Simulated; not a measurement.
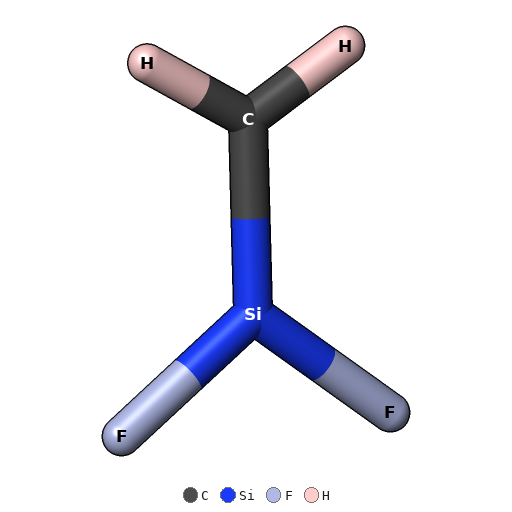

The geometry was computed by an optimisation with PBE0-D4/def2-TZVP. No frequency run is at hand to confirm it as a minimum. Level of theory: RKS PBE0-D4/def2-TZVPP.

Predict the main results.

The species is CH2F2Si (`C=[Si](F)F`).
- HOMO energy (Kohn–Sham orbital): −6.77 eV
- LUMO energy (Kohn–Sham orbital): −0.85 eV
- HOMO–LUMO gap: 5.92 eV

Run time: the PBE0-D4/def2-TZVPP run behind this (6 atoms in its input) took 2 s of wall time on 2 threads of Arm Neoverse V2. The host was shared with other jobs. The program was a development build.
